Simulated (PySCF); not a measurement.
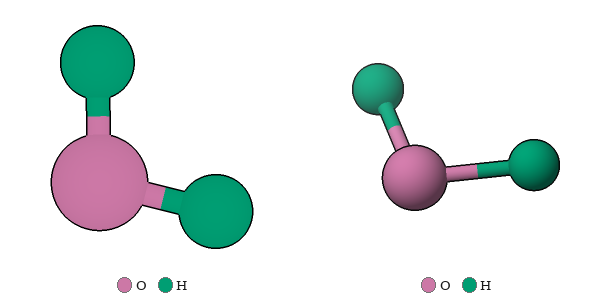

The same structure drawn twice, from different directions.

The geometry was computed by an optimisation with PBE0-D4/def2-TZVP. No frequency run is at hand to confirm it as a minimum.

Question: Which formula does it have?

Answer: H₂O, 3 atoms: 2 hydrogen and 1 oxygen.

Question: Count the bonded pairs by element.

Answer: 2 O–H. Sticks follow a distance rule.

Question: Which point group does it belong to?

Answer: C2v.

Cost: the PBE0-D4/def2-TZVP relaxation behind this (3 atoms in its input) needed 3 s on 4 threads of Arm Neoverse V1. The host was shared, so the time is rough.
